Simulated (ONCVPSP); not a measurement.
# An ONCV potential for chlorine, from input to tests

Aim: build the potential from the settings below, then test how well it stands in for the atom: other configurations, scattering, ghost states and the plane-wave cutoff that it needs.

The numbers are computed with ONCVPSP 4.0.1.1 (patched build) (PBE, scalar-relativistic, spin-unpolarised reference atom).

## 1. Starting point

Typed settings, in words:

```json
{"element": "chlorine (Cl, Z = 17)", "type": "optimised norm-conserving Vanderbilt (ONCV)", "frozen core": "[Ne]", "valence charge": "7", "reference configuration": "3s2 3p5", "partial waves": "3s: rc 1.25 bohr, ncon 4, nbas 9, qcut 5.4 1/bohr, 3 projectors, debl 2.5 Ha; 3p: rc 1.15 bohr, ncon 3, nbas 6, qcut 8.1 1/bohr, 2 projectors, debl 2.8 Ha; d scattering state at 0.1 Ha: rc 1.15 bohr, ncon 5, nbas 8, qcut 8 1/bohr, local", "local potential": "the d channel", "core correction": "Teter function, fcfact 5.75, rcfact 1.15"}
```

## 2. Generating the potential

The input, Cl.dat:

```
# ATOM AND REFERENCE CONFIGURATION
# atsym  z   nc   nv     iexc    psfile
  Cl 17.00    3    2        4      upf
#
#   n    l    f
    1    0    2.00
    2    0    2.00
    2    1    6.00
    3    0    2.00
    3    1    5.00
#
# PSEUDOPOTENTIAL AND OPTIMIZATION
# lmax
    2
#
#   l,   rc,      ep,       ncon, nbas, qcut
    0    1.25    0.00    4    9    5.40
    1    1.15    0.00    3    6    8.10
    2    1.15    0.10    5    8    8.00
#
# LOCAL POTENTIAL
# lloc, lpopt,  rc(5),   dvloc0
    2    5    1.15    0.00
#
# VANDERBILT-KLEINMAN-BYLANDER PROJECTORs
# l, nproj, debl
    0    3    2.50
    1    2    2.80
    2    0    1.70
#
# MODEL CORE CHARGE
# icmod, fcfact, rcfact
    3    5.75    1.15
#
# LOG DERIVATIVE ANALYSIS
# epsh1, epsh2, depsh
   -2.00    5.00    0.02
#
# OUTPUT GRID
# rlmax, drl
    6.00    0.01
#
# TEST CONFIGURATIONS
# ncnf
    4
# nvcnf
#   n    l    f
    2
    3    0    2.00
    3    1    4.00
#
    2
    3    0    2.00
    3    1    3.00
#
    2
    3    0    2.00
    3    1    2.00
#
    2
    3    0    1.00
    3    1    6.00
#
```

Run with:

```
$ oncvpsp.x < Cl.dat > Cl.out
```

Output in Cl.out (without the consistency checks and plot data):

```text
ONCVPSP  (Optimized Norm-Conservinng Vanderbilt PSeudopotential)
scalar-relativistic version 4.0.1.1, modified

#   n    l    f        energy (Ha)
    1    0    2.00    -1.0110868E+02
    2    0    2.00    -9.2864454E+00
    2    1    6.00    -7.0422518E+00
    3    0    2.00    -7.6041725E-01
    3    1    5.00    -3.1586689E-01

Reference configufation results
  iterations    23
  all-electron total energy (Ha)   -4.61433302D+02

Begin loop to  construct optimized pseudo wave functions
and semi-local pseudopoentials for all angular momenta

   Wellstate for l =  0  n =  5
     eigenvalue =   1.7396
     asymptotic potential =   2.2396
     half-point radius =  3.7943

   Wellstate for l =  0  n =  5
     eigenvalue =   4.2396
     asymptotic potential =   4.7396
     half-point radius =  2.4951

Calculating optimized projector #   1

 for l=   0

    Fraction of norm inside rc  0.342993
    Optimizing pswf for qcut=   5.41 a_B^-1,  ecut=  14.65 Ha
    Residual kinetic energy error=  1.46D-03 Ha

    Energy error per electron        Cutoff
         Ha          eV             Ha
         0.01000     0.27211       10.93
         0.00100     0.02721       15.94
         0.00010     0.00272       78.60
         0.00001     0.00027      144.38

Calculating optimized projector #   2

 for l=   0

    Fraction of norm inside rc  0.072207
    Optimizing pswf for qcut=   5.41 a_B^-1,  ecut=  14.65 Ha
    Residual kinetic energy error=  1.68D-03 Ha

    Energy error per electron        Cutoff
         Ha          eV             Ha
         0.01000     0.27211       10.79
         0.00100     0.02721       16.98
         0.00010     0.00272      128.29
         0.00001     0.00027      199.11

Calculating optimized projector #   3

 for l=   0

    Fraction of norm inside rc  0.081318
    Optimizing pswf for qcut=   5.41 a_B^-1,  ecut=  14.65 Ha
    Residual kinetic energy error=  1.13D-02 Ha

    Energy error per electron        Cutoff
         Ha          eV             Ha
         0.01000     0.27211       14.82
         0.00100     0.02721       20.95
         0.00010     0.00272      224.85
         0.00001     0.00027      261.60

   Wellstate for l =  1  n =  5
     eigenvalue =   2.4841
     asymptotic potential =   2.9841
     half-point radius =  3.3696

Calculating optimized projector #   1

 for l=   1

    Fraction of norm inside rc  0.179889
    Optimizing pswf for qcut=   8.10 a_B^-1,  ecut=  32.83 Ha
    Residual kinetic energy error=  4.22D-05 Ha

    Energy error per electron        Cutoff
         Ha          eV             Ha
         0.01000     0.27211        5.20
         0.00100     0.02721        9.61
         0.00010     0.00272       19.39
         0.00001     0.00027       89.42

Calculating optimized projector #   2

 for l=   1

    Fraction of norm inside rc  0.079200
    Optimizing pswf for qcut=   8.10 a_B^-1,  ecut=  32.83 Ha
    Residual kinetic energy error=  2.46D-03 Ha

    Energy error per electron        Cutoff
         Ha          eV             Ha
         0.01000     0.27211        7.46
         0.00100     0.02721       64.29
         0.00010     0.00272      127.56

   Wellstate for l =  2  n =  3
     eigenvalue =   0.1000
     asymptotic potential =   0.6000
     half-point radius = 16.8924

Calculating optimized projector #   1

 for l=   2

    Fraction of norm inside rc  0.006415
    Optimizing pswf for qcut=   7.99 a_B^-1,  ecut=  31.95 Ha
    Residual kinetic energy error=  1.47D-04 Ha

    Energy error per electron        Cutoff
         Ha          eV             Ha
         0.01000     0.27211        6.45
         0.00100     0.02721       19.99
         0.00010     0.00272       34.73
         0.00001     0.00027      132.50

Construct Vanderbilt / Kleinmman-Bylander projectors

B matrix Hermiticity error, ll=   0
   1   2   -1.4921E-04
   1   3   -3.8759E-04
   2   3   -1.1640E-04

  Orthonormal projector coefficients -9.1456E+01  1.4193E+01  2.0477E+00

B matrix Hermiticity error, ll=   1
   1   2   -1.4195E-04

  Orthonormal projector coefficients  1.0947E+01  4.3225E+00

Model core correction analysis
  based on d2Exc/dn_idn_j

d2excae - all-electron derivatives

   -3.535949D-02   -2.919261D-02
   -2.919331D-02   -2.694469D-02

d2excps - pseudofunction derivatives with no core correction

   -3.710827D-02   -3.058192D-02
   -3.058298D-02   -2.789168D-02

rms 2nd derivative error    1.397891E-03

rmatch, rhocmatch    0.8246    3.0893

Teter function model core charge with specified parameters

d2excps - pseudofunction derivatives with core correction

   -3.630640D-02   -2.999677D-02
   -2.999798D-02   -2.748184D-02

rms 2nd derivative error    7.872959E-04

Pseudoatom total energy  -14.948662

Diagnostic tests using Vanderbilt-Kleinman-Bylander pseudopotentials
  1 or more projectors used as specified by nproj input data

   l    rcore       rmatch      e in        delta e   norm test  slope test

   0   1.2534953   1.2915542  -0.7604173  -0.0000083   1.0000450   1.0004262
   0   1.2534953   1.2915542   1.7395828   0.0000056   1.0002581   1.0002581
   0   1.2534953   1.2915542   4.2395828  -0.0000041   1.0003217   1.0003217

   1   1.1527921   1.1877934  -0.3158669  -0.0000242   0.9999742   1.0001513
   1   1.1527921   1.1877934   2.4841331   0.0006134   1.0001719   1.0001719

   2   1.1527921   1.1877934   0.1000000   0.0000132   1.0000018   1.0000018

 Testing for bound ghosts
   n   l    E NL Schr. Eq   E Basis Diag.   E Cutoff

       0                      -12.905705    283.57  WARNING - GHOST(-)
   1   0       -0.760426       -0.748880    283.57

   2   1       -0.315891       -0.254012    114.45

 Testing for highly-localized positive-energy ghosts
       l    <radius>/rc     E Basis Diag.   E Cutoff

       0        0.541719        9.182168    283.57  WARNING - GHOST(+)

       0        0.312550      128.586807    283.57  WARNING - GHOST(+)

Test configuration 0

   n   l     f        eae           eps        diff
   1   0  2.0000 -101.10868280
   2   0  2.0000   -9.28644538
   2   1  6.0000   -7.04225176
   3   0  2.0000   -0.76041725   -0.76042560   -8.35D-06
   3   1  5.0000   -0.31586689   -0.31589105   -2.42D-05

    Total energies and differences
      AE_ref= -4.61433302D+02  AE_tst= -4.61433302D+02  dif=  0.00D+00
      PS_ref= -1.49486625D+01  PS_tst= -1.49486625D+01  dif=  1.07D-14
      PSP excitation error= -1.07D-14

Test configuration 1

   n   l     f        eae           eps        diff
   1   0  2.0000 -101.58997250
   2   0  2.0000   -9.75782389
   2   1  6.0000   -7.51474620
   3   0  2.0000   -1.17943899   -1.17930308    1.36D-04
   3   1  4.0000   -0.71388463   -0.71378070    1.04D-04

    Total energies and differences
      AE_ref= -4.61433302D+02  AE_tst= -4.60923400D+02  dif=  5.10D-01
      PS_ref= -1.49486625D+01  PS_tst= -1.44387329D+01  dif=  5.10D-01
      PSP excitation error= -2.66D-05

Test configuration 2

   n   l     f        eae           eps        diff
   1   0  2.0000 -102.16287788
   2   0  2.0000  -10.31132582
   2   1  6.0000   -8.07035097
   3   0  2.0000   -1.65066312   -1.64995633    7.07D-04
   3   1  3.0000   -1.16439521   -1.16371762    6.78D-04

    Total energies and differences
      AE_ref= -4.61433302D+02  AE_tst= -4.59988241D+02  dif=  1.45D+00
      PS_ref= -1.49486625D+01  PS_tst= -1.35038404D+01  dif=  1.44D+00
      PSP excitation error=  2.40D-04

Test configuration 3

   n   l     f        eae           eps        diff
   1   0  2.0000 -102.81896836
   2   0  2.0000  -10.93703232
   2   1  6.0000   -8.69929363
   3   0  2.0000   -2.16371979   -2.16160667    2.11D-03
   3   1  2.0000   -1.65791535   -1.65577897    2.14D-03

    Total energies and differences
      AE_ref= -4.61433302D+02  AE_tst= -4.58580469D+02  dif=  2.85D+00
      PS_ref= -1.49486625D+01  PS_tst= -1.20972792D+01  dif=  2.85D+00
      PSP excitation error=  1.45D-03

Test configuration 4

   n   l     f        eae           eps        diff
   1   0  2.0000 -101.15939060
   2   0  2.0000   -9.33659213
   2   1  6.0000   -7.09176892
   3   0  1.0000   -0.78450552   -0.78449241    1.31D-05
   3   1  6.0000   -0.33585091   -0.33585700   -6.09D-06

    Total energies and differences
      AE_ref= -4.61433302D+02  AE_tst= -4.60986679D+02  dif=  4.47D-01
      PS_ref= -1.49486625D+01  PS_tst= -1.45020453D+01  dif=  4.47D-01
      PSP excitation error=  6.37D-06
```

Wall time 4.9 s (1 thread of Neoverse-N1, shared host).

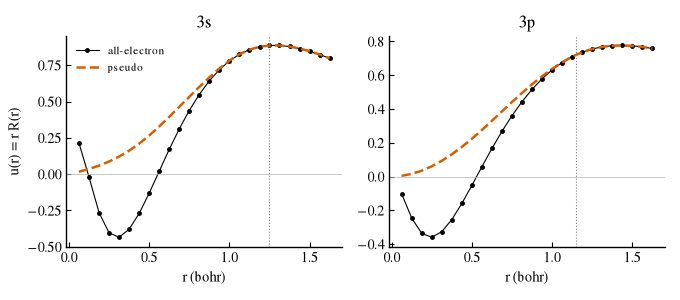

All-electron and pseudo partial waves (3s, 3p), with the matching radii dotted. The curves join 26 sampled radii.

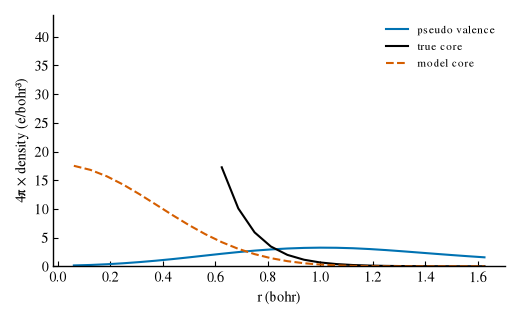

Valence density, true core and model core. The true core is left out near the nucleus, where the program caps it.

## 3. The configuration tests of the same run

The tests as a table, with energies relative to 3s2 3p5.

```csv
valence configuration,charge,ΔE all-electron (eV),error AE − PS (meV)
3s2 3p4,+1,13.875,-0.7
3s2 3p3,+2,39.322,+6.5
3s2 3p2,+3,77.630,+39
3s1 3p6,0,12.153,+0.2
```

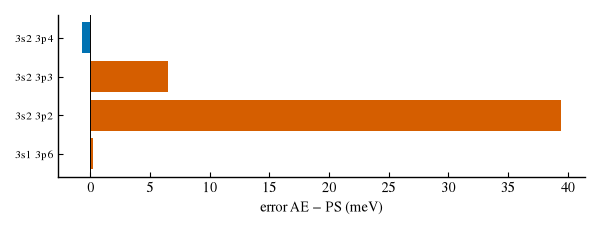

Error of the potential in each test configuration.

## 4. Scattering by logarithmic derivatives

Taken from the files of the generation run. The phase is arctan(r·R′/R) of the radial function R, unwrapped, with energies in Ha. A pole is an energy at which the radial function vanishes at the test radius. The pseudo phase is shifted by a multiple of π to meet the all-electron one at the reference energy. Levels narrower than the energy grid can be missing from the poles. The last column is the largest difference on the grid between −0.5 and +0.5 Ha.

| channel | radius (bohr) | reference (Ha) | poles AE | poles PS | window around the reference with phases within 0.05 rad (Ha) | largest difference near zero (rad) |
| --- | --- | --- | --- | --- | --- | --- |
| s | 1.27 | -0.76 | 3.89 | 3.89 | the whole range | 0.000 |
| p | 1.17 | -0.32 | none | none | the whole range | 0.000 |
| d | 1.17 | 0.10 | 4.81 | none | the whole range | 0.001 |

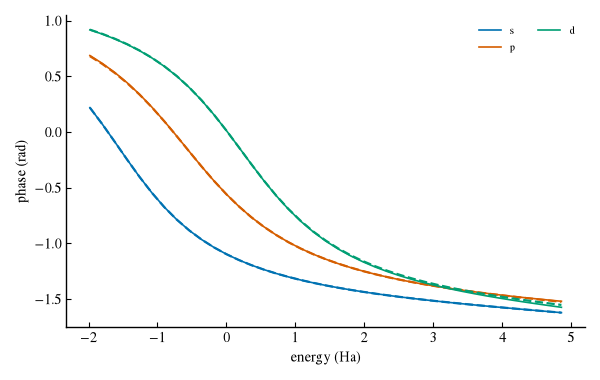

Phases by channel: all-electron solid, pseudo dashed.

## 5. Plane-wave cutoff and ghosts

Read off the output, the cutoffs (Ha) at which the residual kinetic energy of the hardest occupied pseudo-wave falls to 1 and 0.1 mHa per electron: 16 Ha and 79 Ha.

The program's own ghost test: GHOST(-) flagged for s at -351.2 eV; GHOST(+) flagged for s at 249.9 eV, s at 3499.0 eV.

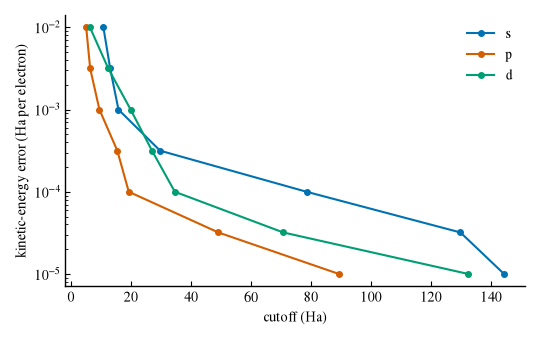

Convergence profile of the first projector's wave in each channel.

## 6. Outcome

```
                                                quantity                      value
  cutoffs for 1 and 0.1 mHa per electron, occupied waves            16 Ha and 79 Ha
                                            bound ghosts            s at -351.18 eV
                                          GHOST(+) flags  s at 250 eV, s at 3499 eV
                            largest test error (AE − PS)       +39 meV, for 3s2 3p2
largest phase difference near zero energy, channels read                  0.001 rad
 rms error of d²Exc/dn², without and with the model core          1.40 and 0.79 mHa
```

In words: A bound ghost (s) makes it unfit for use: electrons can fall into a state that the atom doesn't have. The worst unpolarised test, 3s2 3p2, is off by 39 meV on 77.6 eV; by total energies transferability rates as fair. That test lies far up in energy; among those under 40 eV, nearer to bonding, the largest error is 6.5 meV. The potential is soft on the atom at that tolerance: the looser tolerance needs 16 Ha. The tighter tolerance needs 79 Ha, and converged work needs a cutoff nearer that. At the looser tolerance the 3s wave is the slowest; 3p needs 10 Ha. That counts occupied waves only; other projectors can need more. Near zero energy the phases of the channels with partial waves agree within 0.001 rad. The program also flags highly localised states, GHOST(+) (s). These are tests on the free atom; a crystal test is still owed.
